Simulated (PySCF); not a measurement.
Run report: SiN$_{2}$H$_{6}$, geometry relaxation

SiN$_{2}$H$_{6}$, computed with PBE0-D3(BJ)/def2-SVP geometry optimisation, gas phase (PySCF 2.14.0).

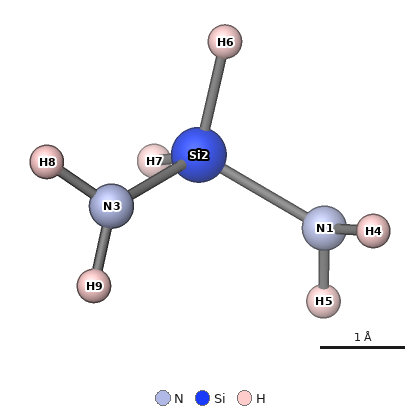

*The starting structure (ball-and-stick view, seen at a tilt; atoms are numbered from 1 in the order of the input).*

Bond lengths as drawn: H–N 0.97 to 1.00 Å, H–Si 1.46 to 1.47 Å and N–Si 1.74 to 1.75 Å.

### Input
```
{"job": {"xc": "PBE0", "basis": "def2-SVP", "d3": "d3bj", "grid": 1, "shake": 0.01, "kind": "geom"}, "charge": 0, "multiplicity": 1}
N      1.528360    -0.039850     0.236670
Si    -0.111450     0.578320     0.157400
N     -1.273250    -0.663140    -0.221260
H      1.744070    -0.746600     0.886920
H      2.008750    -0.185630    -0.633890
H     -0.475800     1.032570     1.498130
H     -0.027650     1.670510    -0.822080
H     -2.217780    -0.450630    -0.113520
H     -1.117430    -1.212690    -1.022100
```

The first line tells a small driver script what to run in PySCF; the rest is the geometry in Å.

Run on 1 CPU thread, shared host.

Command:
```bash
OMP_NUM_THREADS=1 python <driver script> task.json out
```

### Output
```
step   0  E = -402.22016090  max force = 0.040933
step   1  E = -402.22523936  max force = 0.007803
step   2  E = -402.22551808  max force = 0.001617
step   3  E = -402.22568514  max force = 0.002637
step   4  E = -402.22594294  max force = 0.005242
step   5  E = -402.22622895  max force = 0.005160
step   6  E = -402.22638154  max force = 0.002411
step   7  E = -402.22644414  max force = 0.000806
step   8  E = -402.22646531  max force = 0.001135
step   9  E = -402.22651831  max force = 0.002247
step  10  E = -402.22662502  max force = 0.004601
step  11  E = -402.22662906  max force = 0.008109
step  12  E = -402.22683883  max force = 0.004041
step  13  E = -402.22696819  max force = 0.002171
step  14  E = -402.22705336  max force = 0.001803
step  15  E = -402.22713610  max force = 0.000939
step  16  E = -402.22716587  max force = 0.000688
step  17  E = -402.22718291  max force = 0.000376
step  18  E = -402.22719009  max force = 0.000260
optimisation converged
```

### Trajectory as extended XYZ (Å, eV, eV/Å), 19 frames, from step=0 to step=18
```
9
Properties=species:S:1:pos:R:3:forces:R:3 step=0 energy=-10944.96806
N     1.5284   -0.0398    0.2367   -1.1550   1.3874  -0.7831
Si   -0.1114    0.5783    0.1574    0.8312  -1.1570   0.0129
N    -1.2732   -0.6631   -0.2213    1.8875   0.6031   0.9975
H     1.7441   -0.7466    0.8869    0.3262  -1.1146   0.9750
H     2.0088   -0.1856   -0.6339    0.2978  -0.0508  -0.3172
H    -0.4758    1.0326    1.4981   -0.2351   0.3929   0.4589
H    -0.0277    1.6705   -0.8221   -0.0219   0.4602  -0.3052
H    -2.2178   -0.4506   -0.1135   -2.1048   0.3519   0.2529
H    -1.1174   -1.2127   -1.0221    0.1741  -0.8732  -1.2917
9
Properties=species:S:1:pos:R:3:forces:R:3 step=1 energy=-10945.10626
N     1.3039   -0.1980    0.2559   -0.0303  -0.2531   0.1972
Si   -0.3133    0.4013    0.1515    0.0226   0.1956   0.0243
N    -1.4855   -0.8321   -0.1949   -0.3144  -0.0738  -0.1573
H     1.5314   -0.9408    0.9171   -0.0758   0.1858  -0.1873
H     1.8634   -0.2833   -0.5841    0.0241   0.0548  -0.0034
H    -0.7470    1.0059    1.4512    0.0034  -0.0712  -0.0366
H    -0.2316    1.5103   -0.8613    0.0331  -0.0798  -0.0187
H    -2.4801   -0.6211   -0.0701    0.4012  -0.0951  -0.0066
H    -1.3532   -1.3993   -1.0330   -0.0640   0.1368   0.1883
9
Properties=species:S:1:pos:R:3:forces:R:3 step=2 energy=-10945.11384
N     1.2985   -0.2007    0.2571   -0.0053  -0.0831   0.0150
Si   -0.3127    0.4066    0.1475    0.0032   0.0751   0.0172
N    -1.4830   -0.8299   -0.1949   -0.0374  -0.0050  -0.0502
H     1.5162   -0.9484    0.9075   -0.0112   0.0077  -0.0286
H     1.8691   -0.2708   -0.5771    0.0153   0.0538   0.0173
H    -0.7498    0.9989    1.4478   -0.0181  -0.0061  -0.0028
H    -0.2207    1.5078   -0.8691    0.0176  -0.0370  -0.0263
H    -2.4690   -0.6268   -0.0555    0.0559  -0.0248   0.0431
H    -1.3605   -1.3939   -1.0308   -0.0200   0.0195   0.0152
9
Properties=species:S:1:pos:R:3:forces:R:3 step=3 energy=-10945.11838
N     1.2956   -0.2061    0.2585   -0.0231   0.0229  -0.0632
Si   -0.3111    0.4104    0.1421   -0.0031  -0.0436   0.0168
N    -1.4830   -0.8261   -0.1967    0.1356   0.0407   0.0004
H     1.5041   -0.9650    0.8945    0.0218  -0.0796   0.0429
H     1.8855   -0.2461   -0.5639    0.0121   0.0471   0.0212
H    -0.7579    0.9948    1.4415   -0.0208   0.0401   0.0011
H    -0.2065    1.5022   -0.8812    0.0094  -0.0033  -0.0198
H    -2.4623   -0.6348   -0.0281   -0.1286   0.0106   0.0704
H    -1.3762   -1.3864   -1.0342   -0.0033  -0.0351  -0.0698
9
Properties=species:S:1:pos:R:3:forces:R:3 step=4 energy=-10945.12540
N     1.2912   -0.2183    0.2603   -0.0383   0.1051  -0.1069
Si   -0.3077    0.4130    0.1317   -0.0149  -0.1680   0.0151
N    -1.4853   -0.8188   -0.2015    0.2695   0.0842   0.0248
H     1.4866   -1.0027    0.8656    0.0502  -0.1414   0.0869
H     1.9219   -0.1902   -0.5309    0.0100   0.0336   0.0195
H    -0.7752    0.9944    1.4245   -0.0181   0.0896  -0.0005
H    -0.1777    1.4886   -0.9035   -0.0062   0.0389  -0.0064
H    -2.4523   -0.6534    0.0328   -0.2550   0.0310   0.0971
H    -1.4132   -1.3697   -1.0466    0.0028  -0.0729  -0.1297
9
Properties=species:S:1:pos:R:3:forces:R:3 step=5 energy=-10945.13318
N     1.2862   -0.2375    0.2597   -0.0475   0.0988  -0.0967
Si   -0.3032    0.4112    0.1174   -0.0182  -0.2084   0.0151
N    -1.4907   -0.8092   -0.2097    0.2653   0.0928   0.0043
H     1.4707   -1.0583    0.8178    0.0556  -0.1301   0.0831
H     1.9728   -0.1088   -0.4715    0.0114   0.0217   0.0105
H    -0.7992    1.0044    1.3953   -0.0025   0.1074  -0.0041
H    -0.1417    1.4697   -0.9303   -0.0273   0.0646   0.0110
H    -2.4348   -0.6855    0.1214   -0.2397   0.0280   0.0971
H    -1.4719   -1.3431   -1.0677    0.0029  -0.0748  -0.1203
9
Properties=species:S:1:pos:R:3:forces:R:3 step=6 energy=-10945.13733
N     1.2835   -0.2532    0.2557   -0.0423   0.0206  -0.0570
Si   -0.3009    0.4058    0.1099   -0.0001  -0.1240   0.0091
N    -1.4955   -0.8037   -0.2160    0.1156   0.0502  -0.0030
H     1.4686   -1.0948    0.7848    0.0322  -0.0479   0.0405
H     2.0025   -0.0590   -0.4279    0.0096   0.0167   0.0073
H    -0.8091    1.0212    1.3747    0.0089   0.0640  -0.0070
H    -0.1279    1.4611   -0.9408   -0.0250   0.0462   0.0180
H    -2.4227   -0.7083    0.1748   -0.1078   0.0126   0.0389
H    -1.5103   -1.3261   -1.0827    0.0089  -0.0384  -0.0469
9
Properties=species:S:1:pos:R:3:forces:R:3 step=7 energy=-10945.13904
N     1.2824   -0.2616    0.2511   -0.0271  -0.0414  -0.0323
Si   -0.3009    0.4005    0.1096    0.0138  -0.0187   0.0014
N    -1.4983   -0.8031   -0.2180   -0.0170   0.0069   0.0132
H     1.4749   -1.1062    0.7758    0.0067   0.0197   0.0017
H     2.0100   -0.0447   -0.4166    0.0040   0.0153   0.0120
H    -0.8058    1.0341    1.3683    0.0025   0.0078  -0.0043
H    -0.1318    1.4627   -0.9367   -0.0038   0.0123   0.0114
H    -2.4235   -0.7135    0.1853    0.0083   0.0006  -0.0173
H    -1.5188   -1.3252   -1.0863    0.0126  -0.0026   0.0141
9
Properties=species:S:1:pos:R:3:forces:R:3 step=8 energy=-10945.13962
N     1.2808   -0.2663    0.2458   -0.0174  -0.0583  -0.0285
Si   -0.3014    0.3983    0.1100    0.0139   0.0303   0.0025
N    -1.5000   -0.8031   -0.2167   -0.0460  -0.0084   0.0174
H     1.4787   -1.1099    0.7703   -0.0008   0.0315  -0.0046
H     2.0119   -0.0374   -0.4139    0.0041   0.0163   0.0127
H    -0.8036    1.0384    1.3669   -0.0011  -0.0117   0.0012
H    -0.1336    1.4651   -0.9325    0.0017  -0.0019   0.0041
H    -2.4261   -0.7135    0.1859    0.0335  -0.0002  -0.0278
H    -1.5186   -1.3287   -1.0832    0.0120   0.0027   0.0231
9
Properties=species:S:1:pos:R:3:forces:R:3 step=9 energy=-10945.14106
N     1.2747   -0.2797    0.2268    0.0037  -0.0802  -0.0295
Si   -0.3030    0.3946    0.1105    0.0080   0.1156   0.0080
N    -1.5043   -0.8027   -0.2113   -0.0745  -0.0362   0.0186
H     1.4866   -1.1207    0.7499   -0.0142   0.0397  -0.0052
H     2.0179   -0.0126   -0.4039    0.0069   0.0200   0.0133
H    -0.7989    1.0459    1.3652   -0.0049  -0.0425   0.0125
H    -0.1367    1.4718   -0.9227    0.0070  -0.0261  -0.0110
H    -2.4322   -0.7127    0.1883    0.0589   0.0015  -0.0365
H    -1.5159   -1.3409   -1.0703    0.0091   0.0082   0.0299
9
Properties=species:S:1:pos:R:3:forces:R:3 step=10 energy=-10945.14396
N     1.2597   -0.3085    0.1769    0.0554  -0.1148  -0.0462
Si   -0.3064    0.3906    0.1096   -0.0200   0.2366   0.0219
N    -1.5115   -0.8016   -0.1983   -0.0938  -0.0789   0.0141
H     1.4965   -1.1447    0.6956   -0.0394   0.0358   0.0183
H     2.0315    0.0474   -0.3693    0.0159   0.0347   0.0060
H    -0.7885    1.0559    1.3645   -0.0058  -0.0795   0.0299
H    -0.1435    1.4864   -0.9062    0.0079  -0.0569  -0.0333
H    -2.4410   -0.7136    0.1981    0.0780   0.0063  -0.0398
H    -1.5088   -1.3688   -1.0384    0.0019   0.0166   0.0291
9
Properties=species:S:1:pos:R:3:forces:R:3 step=11 energy=-10945.14407
N     1.2303   -0.3561    0.0522    0.2697  -0.1618  -0.0462
Si   -0.3101    0.3895    0.1032   -0.1579   0.4170   0.0525
N    -1.5161   -0.8012   -0.1734   -0.1084  -0.1412  -0.0075
H     1.4950   -1.1801    0.5752   -0.1187  -0.0397   0.1051
H     2.0431    0.1511   -0.2672    0.0443   0.1002  -0.0674
H    -0.7555    1.0625    1.3716    0.0137  -0.1270   0.0566
H    -0.1668    1.5217   -0.8779   -0.0047  -0.0951  -0.0656
H    -2.4458   -0.7229    0.2225    0.0812   0.0125  -0.0333
H    -1.4862   -1.4216   -0.9739   -0.0193   0.0351   0.0057
9
Properties=species:S:1:pos:R:3:forces:R:3 step=12 energy=-10945.14978
N     1.2434   -0.3371    0.1050    0.0786  -0.0748  -0.0761
Si   -0.3109    0.3927    0.1085   -0.0180   0.2078   0.0338
N    -1.5150   -0.8032   -0.1802   -0.0330  -0.0760   0.0111
H     1.4970   -1.1570    0.6413   -0.0452   0.0280   0.0357
H     2.0400    0.1070   -0.3319   -0.0075   0.0171   0.0197
H    -0.7645    1.0510    1.3794   -0.0063  -0.0729   0.0268
H    -0.1642    1.5054   -0.8919    0.0051  -0.0583  -0.0378
H    -2.4507   -0.7103    0.1965    0.0368   0.0083  -0.0121
H    -1.4870   -1.4057   -0.9943   -0.0106   0.0207  -0.0012
9
Properties=species:S:1:pos:R:3:forces:R:3 step=13 energy=-10945.15330
N     1.2409   -0.3430    0.0830    0.0294  -0.0378  -0.0731
Si   -0.3114    0.3955    0.1061    0.0030   0.1116   0.0268
N    -1.5139   -0.8045   -0.1761    0.0031  -0.0533   0.0147
H     1.4907   -1.1539    0.6347   -0.0215   0.0271   0.0299
H     2.0441    0.1224   -0.3188   -0.0054   0.0011   0.0259
H    -0.7547    1.0409    1.3871   -0.0059  -0.0398   0.0138
H    -0.1734    1.5059   -0.8968    0.0018  -0.0326  -0.0225
H    -2.4482   -0.7127    0.2024    0.0076   0.0081  -0.0011
H    -1.4860   -1.4076   -0.9893   -0.0120   0.0157  -0.0143
9
Properties=species:S:1:pos:R:3:forces:R:3 step=14 energy=-10945.15562
N     1.2297   -0.3710   -0.0269    0.0603   0.0276   0.0306
Si   -0.3085    0.3998    0.0919   -0.0927  -0.0689  -0.0215
N    -1.5066   -0.8121   -0.1615    0.0686  -0.0030   0.0166
H     1.4614   -1.1356    0.5948   -0.0077  -0.0764   0.0519
H     2.0498    0.1865   -0.2308    0.0395   0.0373  -0.0584
H    -0.7054    1.0050    1.4081    0.0152   0.0367  -0.0115
H    -0.2120    1.5149   -0.9079   -0.0123   0.0298   0.0162
H    -2.4300   -0.7332    0.2419   -0.0504   0.0079   0.0146
H    -1.4902   -1.4114   -0.9771   -0.0205   0.0091  -0.0385
9
Properties=species:S:1:pos:R:3:forces:R:3 step=15 energy=-10945.15787
N     1.2408   -0.3524    0.0429   -0.0483   0.0001  -0.0420
Si   -0.3100    0.3969    0.0973    0.0241  -0.0381   0.0038
N    -1.5101   -0.8105   -0.1711    0.0338  -0.0198   0.0147
H     1.4777   -1.1409    0.6324    0.0188   0.0186   0.0142
H     2.0560    0.1506   -0.2834    0.0036  -0.0078   0.0204
H    -0.7355    1.0190    1.3955   -0.0035   0.0185  -0.0036
H    -0.1934    1.5008   -0.9133   -0.0009   0.0133   0.0069
H    -2.4349   -0.7260    0.2305   -0.0174   0.0076   0.0029
H    -1.5024   -1.3944   -0.9984   -0.0102   0.0075  -0.0173
9
Properties=species:S:1:pos:R:3:forces:R:3 step=16 energy=-10945.15868
N     1.2393   -0.3573    0.0271   -0.0235   0.0004  -0.0246
Si   -0.3100    0.3952    0.0961    0.0067  -0.0309  -0.0010
N    -1.5094   -0.8138   -0.1679    0.0354  -0.0162   0.0144
H     1.4780   -1.1350    0.6304    0.0127   0.0077   0.0126
H     2.0556    0.1593   -0.2752   -0.0013  -0.0025   0.0103
H    -0.7274    1.0153    1.3982   -0.0022   0.0153  -0.0048
H    -0.2008    1.5026   -0.9116    0.0003   0.0104   0.0056
H    -2.4348   -0.7270    0.2319   -0.0178   0.0070   0.0039
H    -1.5025   -1.3964   -0.9963   -0.0102   0.0088  -0.0165
9
Properties=species:S:1:pos:R:3:forces:R:3 step=17 energy=-10945.15914
N     1.2391   -0.3647    0.0048    0.0078  -0.0028   0.0154
Si   -0.3090    0.3903    0.0926   -0.0141  -0.0076  -0.0079
N    -1.5079   -0.8208   -0.1639    0.0193  -0.0140   0.0118
H     1.4798   -1.1235    0.6319    0.0023  -0.0108   0.0043
H     2.0551    0.1736   -0.2595    0.0014   0.0099  -0.0120
H    -0.7158    1.0093    1.3990    0.0014   0.0079  -0.0035
H    -0.2111    1.5014   -0.9124    0.0008   0.0055   0.0027
H    -2.4314   -0.7306    0.2401   -0.0113   0.0057   0.0004
H    -1.5107   -1.3921   -1.0003   -0.0076   0.0060  -0.0112
9
Properties=species:S:1:pos:R:3:forces:R:3 step=18 energy=-10945.15934
N     1.2405   -0.3630    0.0123    0.0003  -0.0043   0.0068
Si   -0.3093    0.3890    0.0934   -0.0047  -0.0012  -0.0047
N    -1.5081   -0.8221   -0.1642    0.0133  -0.0134   0.0105
H     1.4837   -1.1221    0.6380    0.0037  -0.0023   0.0004
H     2.0549    0.1705   -0.2661   -0.0019   0.0047  -0.0032
H    -0.7189    1.0107    1.3975   -0.0007   0.0037  -0.0025
H    -0.2096    1.4989   -0.9130    0.0017   0.0022   0.0008
H    -2.4324   -0.7290    0.2377   -0.0064   0.0049  -0.0008
H    -1.5127   -1.3899   -1.0032   -0.0054   0.0057  -0.0072
```

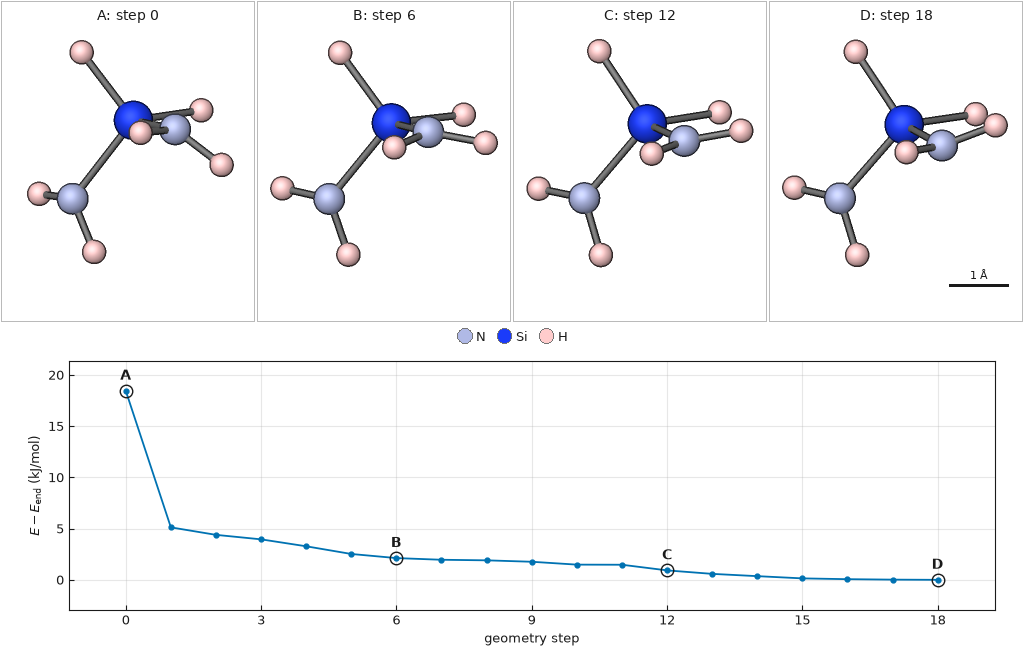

*Frames of the relaxation (ball-and-stick view, seen at a tilt) above the curves, on which the letters mark them (steps are counted from 0).*

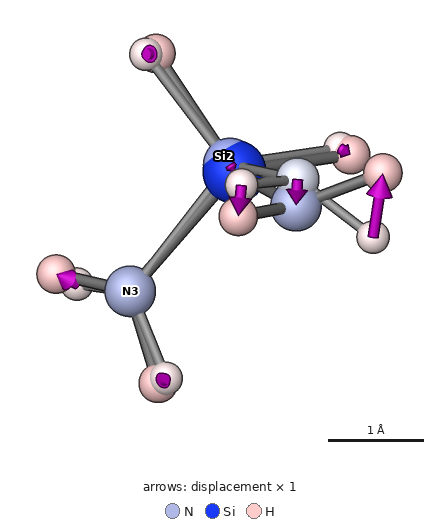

*Start (faint) and end (solid) with the displacements as pink arrows, at true length (ball-and-stick view, seen at a tilt). The two geometries are laid on each other by the best rigid fit.*

The energy falls by 18.5 kJ/mol in 18 geometry steps. Largest force component: 2.1 eV/Å at the start, 0.013 eV/Å at the end. H5 moves most after the best rigid fit: 0.70 Å. By element the largest moves are H 0.70 Å, N 0.28 Å, Si 0.09 Å. Distances before and after: Si2–H6 1.462 → 1.502 Å, N3–H8 0.974 → 1.012 Å, Si2–H7 1.469 → 1.501 Å, N1–Si2 1.754 → 1.724 Å. Among the angles that change: N1–Si2–H6 107.5° → 117.8°, H6–Si2–H7 113.2° → 107.1°, N1–Si2–N3 112.5° → 108.2°. (Atoms are counted from 1 in the order of the input.)

### Summary

```csv
quantity,value
outcome,converged
total energy,−402.227190 hartree
dipole moment,0.83 D
point group,C2
wall time,30 s
peak memory,0.33 GiB
```

Hardware used: one thread of Arm Neoverse V1. The machine was shared with other jobs.
